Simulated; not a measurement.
Run report: YIr₂Si₂, single-point calculation (part 1 of 2)

YIr₂Si₂ (5 atoms in the cell), computed with DFT, PBE, plane waves, PAW, spin-orbit coupling, Ueff = 6 eV on Y d.

The structure was built on a prototype by a generator; it need not be a known phase.

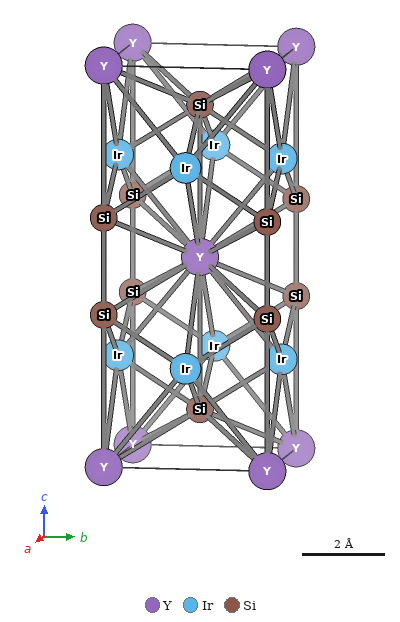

*The structure (ball-and-stick view of the cell 2 times as large as that of the calculation, set on its symmetry axes, seen slightly off an axis).*

The input
```yaml
crystal:
  lattice:
    - [-2.026218862, 2.026218862, 4.9465507189]
    - [2.026218862, -2.026218862, 4.9465507189]
    - [2.026218862, 2.026218862, -4.9465507189]
  atoms:
    - { symbol: "Y", position: [0.0, 0.0, 0.0] }
    - { symbol: Ir, position: [0.75, 0.25, 0.5] }
    - { symbol: Ir, position: [0.25, 0.75, 0.5] }
    - { symbol: Si, position: [0.3792062928, 0.3792062928, 0.0] }
    - { symbol: Si, position: [0.6207937072, 0.6207937072, 0.0] }
basis:
  ecutwfc: 420
  ecutrho_ratio: 4
kpoints:
  mp_grid: { grid: [15, 15, 15] }
hamiltonian:
  xc: pbe
  hubbard: { sites: [{ species: "Y", l: d, u_eff: 6.0 }], double_counting: fll }
scf:
  occupations: { method: gaussian, width: 0.05 }
  convergence: { dr2_threshold: 1.0e-06 }
output:
  forces: true
  stress: true
  write_density: true
  write_potential: true
  elf: true
  volumetric_format: npy
magnetization:
  noncollinear: true
  spin_orbit: true
```

Hardware: 8 threads of Intel Xeon (Sapphire Rapids), 32 GiB of memory available, shared host.

Launched with:
```bash
dft run input.yaml --threads 8 --pin off --max-ram 15360MiB --backend cpu --events-out ev --progress --plain --runs-dir out
```

What the program printed
```
Warning: scf.convergence.dr2_threshold = 1e-6 eV is looser than this run's default, which is 1e-7 eV or tighter. The error in the forces grows as the threshold's square root, so leave the key out unless less accurate forces are enough
Warning: output.stress: scf.convergence.dr2_threshold = 1e-6 eV is looser than the 5e-10 eV advised for a printed stress (1e-10 eV for each atom of the cell: 5). What an SCF threshold leaves in a stress goes as its square root, and in the free energy as the threshold itself, and one threshold admits the most on a small cell: of the crystals measured, under no hybrid functional and no lock of the moments, on runs that ended without the residual-converged pass, on stresses that held no estimate of that error, the worst erred by over 100 MPa in a component at 1e-7 eV an atom and by under 5 at 1e-10. Set scf.convergence.dr2_threshold to 5e-10 eV or tighter. The threshold is an SCF's pass mark: one that does not reach it within its budget of iterations ends unconverged, or closes short of it on a stop that the run arms, and scf.convergence.dr2_threshold's page says what that costs each kind of run
Y: projections on atomic orbitals take those of the free atom [Ar 3d10] 4s2 4p6 4d1 5s2, of charge +0.00 (hamiltonian.pseudopotentials.projection_atoms); the dataset's partial waves leave at most 1.6e-8 of an orbital's norm unspanned inside its sphere
Ir: projections on atomic orbitals take those of the free atom [Kr 4d10 4f14] 5s2 5p6 5d7 6s2, of charge +0.00 (hamiltonian.pseudopotentials.projection_atoms); the dataset's partial waves leave at most 4.2e-6 of an orbital's norm unspanned inside its sphere
Si: projections on atomic orbitals take those of the free atom [Ne] 3s2 3p2, of charge +0.00 (hamiltonian.pseudopotentials.projection_atoms); the dataset's partial waves leave at most 5.1e-12 of an orbital's norm unspanned inside its sphere
Engine: dft, x86_64-unknown-linux-gnu
Pseudopotentials: kind: paw_fr
Pseudopotential: Y, paw_fr, valence charge 11, recommended cutoff 420 eV (normal), Y.paw#standard-fr
Pseudopotential: Ir, paw_fr, valence charge 17, recommended cutoff 420 eV (normal), Ir.paw#standard-fr
Pseudopotential: Si, paw_fr, valence charge 4, recommended cutoff 420 eV (normal), Si.paw#standard-fr
Functional definition: PBE
  parameter kappa = 0.804
  parameter beta = 0.06672455060314922
  exchange = pbe_x(kappa = kappa, mu = beta*pi^2/3)
  correlation = pbe_c(beta = beta)
non-collinear run that drives no moment, with spin-orbit: no starting moment large enough to seed its density (crystal.atoms[].spin), no starting occupations that ask for one, no magnetisation constraint and no magnetic field, so the semilocal B_xc is pinned to zero
Crystal: 5 atoms, lattice volume = 81.233 Å³
Basis set: ecut = 420 eV, 1621 PW (Γ), exchange–correlation on 80×80×80 points (8 copies of the dense FFT grid, shifted against one another)
Bands: 64, of which v1, the nominal top of the filled ones, is band 53 counted from 1 (52 counted from 0)
Symmetry: 16 space group operations + 16 with time reversal
Magnetic group: BNS 139.532 (UNI 1192), of the structure as read, at distance tolerance 4.3e-5 Å
k-points: 288 of 3375
Projection manifold: j_resolved (fully-relativistic pseudo-atomic orbitals)
Non-local potential: Y, projectors of the file, l = 0: 3, l = 1: 4, l = 2: 4, l = 3: 2
Non-local potential: Ir, projectors of the file, l = 0: 3, l = 1: 4, l = 2: 4, l = 3: 2
Non-local potential: Si, projectors of the file, l = 0: 2, l = 1: 4, l = 2: 4
PAW form: soft (Blöchl's): semilocal exchange-correlation on the pseudo side does not see the compensation charge
PAW one-centre angular grid: Y, 590 points (default); XC on 64 Gauss nodes
PAW one-centre angular grid: Ir, 590 points (default); XC on 64 Gauss nodes
PAW one-centre angular grid: Si, 110 points (default); XC on 64 Gauss nodes
Initial density: superposition of atomic densities (chi_scale 0.1, normalization cell, long waves kept (reshape's long-wave potential 0.00 eV rms))
Initial wavefunctions: pseudopotential atomic-orbital guess
Functional: x = pbe(κ = 0.804, μ = 0.2195149727645171), c = pbe(β = 0.06672455060314922)
SCF iter   1: F=—  HF=-29056.623869 eV  |F-HF|=—  |Δ(HF+E_count)|=         —  Δρ=6.40e-2  dr2=3.95e0  dr2_m=0.00e0 (ungated)  ethr=3.10e-3  |M|=0.00e0 ∫|m|=0.00e0 μB  |m|>n=0.0e0 m-floor=0.0e0 τ_xc=0.0e0  β_m=0.30  ⟨swp⟩=6.0  Hψ=82343  notcnv=0  defer=122
preconditioner: auto → Kerker (q_TF=auto, 2.541 Å⁻¹)  [metal: Δε(μ)=0.001 eV  Ē_g=7.239 eV  σ=0.050 eV  W_gap=0.02  n_scr=32 (ndim 8)  ℏωp=22.2 eV  f_vac=0.000  D(μ)=2.18/eV (n_scr^D=14)]
spin=Noncollinear: Kerker preconditioning applied to the charge; magnetization (m_x, m_y, m_z) channels mix plain (no charge-response kernel on spin).
SCF iter   2: F=—  HF=-29056.103911 eV  |F-HF|=—  |Δ(HF+E_count)|=   5.20e-1  Δρ=3.98e-2  dr2=1.33e0  dr2_m=0.00e0 (ungated)  ethr=3.10e-3  |M|=0.00e0 ∫|m|=0.00e0 μB  |m|>n=0.0e0 m-floor=0.0e0 τ_xc=0.0e0  β_m=0.51  ⟨swp⟩=2.9  Hψ=29703  notcnv=0  defer=1370
SCF iter   3: F=—  HF=-29055.896853 eV  |F-HF|=—  |Δ(HF+E_count)|=   2.07e-1  Δρ=1.09e-2  dr2=8.33e-2  dr2_m=0.00e0 (ungated)  ethr=2.51e-3  |M|=0.00e0 ∫|m|=0.00e0 μB  |m|>n=0.0e0 m-floor=0.0e0 τ_xc=0.0e0  β_m=0.76  ⟨swp⟩=2.0  Hψ=26007  notcnv=0  defer=1490
SCF iter   4: F=—  HF=-29055.896150 eV  |F-HF|=—  |Δ(HF+E_count)|=   7.03e-4  Δρ=2.14e-3  dr2=6.12e-3  dr2_m=0.00e0 (ungated)  ethr=1.57e-4  |M|=0.00e0 ∫|m|=0.00e0 μB  |m|>n=0.0e0 m-floor=0.0e0 τ_xc=0.0e0  β_m=0.88  ⟨swp⟩=2.7  Hψ=31773  notcnv=0  defer=1708
SCF iter   5: F=—  HF=-29055.895689 eV  |F-HF|=—  |Δ(HF+E_count)|=   4.61e-4  Δρ=5.83e-4  dr2=5.03e-4  dr2_m=0.00e0 (ungated)  ethr=1.15e-5  |M|=0.00e0 ∫|m|=0.00e0 μB  |m|>n=0.0e0 m-floor=0.0e0 τ_xc=0.0e0  β_m=0.94  ⟨swp⟩=2.0  Hψ=23778  notcnv=0  defer=1708
SCF iter   6: F=—  HF=-29055.895527 eV  |F-HF|=—  |Δ(HF+E_count)|=   1.63e-4  Δρ=1.27e-4  dr2=3.08e-5  dr2_m=0.00e0 (ungated)  ethr=9.48e-7  |M|=0.00e0 ∫|m|=0.00e0 μB  |m|>n=0.0e0 m-floor=0.0e0 τ_xc=0.0e0  β_m=0.97  ⟨swp⟩=2.0  Hψ=25110  notcnv=0  defer=1708
SCF iter   7: F=—  HF=-29055.895527 eV  |F-HF|=—  |Δ(HF+E_count)|=   2.89e-7  Δρ=3.90e-5  dr2=2.51e-6  dr2_m=0.00e0 (ungated)  ethr=5.81e-8  |M|=0.00e0 ∫|m|=0.00e0 μB  |m|>n=0.0e0 m-floor=0.0e0 τ_xc=0.0e0  β_m=0.98  ⟨swp⟩=2.0  Hψ=24856  notcnv=0  defer=1708
SCF iter   8: F=-29055.895527 eV  HF=-29055.895527 eV  |F-HF|=1.92e-8  |Δ(HF+E_count)|=   1.24e-7  Δρ=1.14e-5  dr2=1.06e-7  dr2_m=0.00e0 (ungated)  ethr=1.89e-9  |M|=0.00e0 ∫|m|=0.00e0 μB  |m|>n=0.0e0 m-floor=0.0e0 τ_xc=0.0e0  ⟨swp⟩=16.0  Hψ=137644  notcnv=0
SCF 1 converged in 8 iterations: F = -29055.895527 eV  dr2 = 1.06e-7
  greatest PAW one-centre occupation: 1.000 electrons in one spin orbital (limit 2), on the Ir atom at site 2 (counted from 0), in its partial waves of l = 0
SCF converged after 8 iterations
Magnetization: |M| = 0.0000 μB,  M = (+0.0000, +0.0000, +0.0000) μB
Absolute magnetization: 0.0000 μB (∫|m|)
  site 0: m = (+0.0000, +0.0000, +0.0000) μB, |m| = 0.0000 μB  (R = 1.28 Å)
  site 1: m = (+0.0000, +0.0000, +0.0000) μB, |m| = 0.0000 μB  (R = 0.99 Å)
  site 2: m = (+0.0000, +0.0000, +0.0000) μB, |m| = 0.0000 μB  (R = 0.99 Å)
  site 3: m = (+0.0000, +0.0000, +0.0000) μB, |m| = 0.0000 μB  (R = 0.99 Å)
  site 4: m = (+0.0000, +0.0000, +0.0000) μB, |m| = 0.0000 μB  (R = 0.99 Å)
Free energy (F): -29055.895527 eV
Harris-Foulkes:  -29055.895527 eV  (|F-HF|=1.92e-8)
Internal energy: -29055.893730 eV  (E = F + TS)
E sigma→0 (E₀):  -29055.894628 eV
Entropy (-TS):   -0.001797 eV (-0.359 meV/atom)
Fermi energy:    17.203671 eV
--- Per-component energies (eV) ---
  E_band       = -431.956969
  E_kinetic    = 1644.379432
  E_local      = -4328.982469  (includes V_loc(G=0)·N_el)
  E_nonlocal   = 228.143260
  E_hartree    = 1720.177475
  E_xc         = -826.745894
  E_vxc        = -902.401740  (∫ρ·V_xc dr)
  E_hubbard    = 4.296218  (on-site DFT+U / exact-exchange correction)
  E_vhub       = 3.300317  (the Hubbard potential's part of the band-sum identity)
  E_paw        = -22349.508951  (= ΣΔE_a)
  E_vpaw       = -516.768309  (= ΣTr[D̂ρ^β])
  E_aug_tail   = 0.000178  (compensation charges beyond the density's cutoff)
  E_ewald      = -5147.652978
  E_smearing   = -0.001797  (= −TS)
  E_closure    = 0.000000  (closes the sum)
  Σ components = -29055.895527   (vs F -29055.895527, Δ=0.00e0)
--- Hubbard shell moments (per corrected site; Tr N, ν in electrons; μ in μ_B) ---
  shell 0: Tr N=1.7641  μ_S=(+0.0000, -0.0000, +0.0000)  μ_L=(+0.0000, +0.0000, -0.0000)  μ=(+0.0000, +0.0000, +0.0000)  ν=0.0190 along (+0.000, +0.000, +1.000)
--- Forces (eV/Å), atoms counted from 1 ---
  atom   1  Y      0.00000000     0.00000000     0.00000000
  atom   2  Ir     0.00000000     0.00000000     0.00000000
  atom   3  Ir     0.00000000     0.00000000     0.00000000
  atom   4  Si    -0.00000000    -0.00000000     0.00329224
  atom   5  Si     0.00000000    -0.00000000    -0.00329224
  max |Σ_I F_I| component: 1.13e-17 eV/Å
--- Stress (GPa, compression-positive) ---
       11.057505       0.000000      -0.000000
        0.000000      11.057505      -0.000000
        0.000000       0.000000       8.202386
  P = ⅓ Tr σ = 10.1058 GPa (101.058 kbar)
--- Band table (eV; the first three rows and the last of 288) ---
  k-point 0: bands = ["-75.1549", "-75.1549", "-75.1412", "-75.1412", "-42.1296", "-42.1296", "-42.0628", "-42.0628", "-28.8320", "-28.8320", "-28.5811", "-28.5811", "-28.5453", "-28.5453", "-28.5375", "-28.5375", "-27.0548", "-27.0548", "-7.9913", "-7.9913", "-6.5537", "-6.5537", "-6.5343", "-6.5343", "4.9129", "4.9129", "8.2950", "8.2950", "9.8111", "9.8111", "11.3253", "11.3253", "11.3653", "11.3653", "11.5654", "11.5654", "13.2102", "13.2102", "13.9371", "13.9371", "14.1471", "14.1471", "14.4591", "14.4591", "14.9418", "14.9418", "15.6939", "15.6939", "16.2534", "16.2534", "16.2680", "16.2680", "17.2296", "17.2296", "17.6904", "17.6904", "18.9357", "18.9357", "19.0842", "19.0842", "20.6421", "20.6421", "20.6978", "20.6978"]
```

Time and hardware: the run behind this (5 atoms in its input) took 54 s of wall time on 8 threads of Intel Xeon Platinum 8488C (Sapphire Rapids). The machine was shared, and the program was a development build.
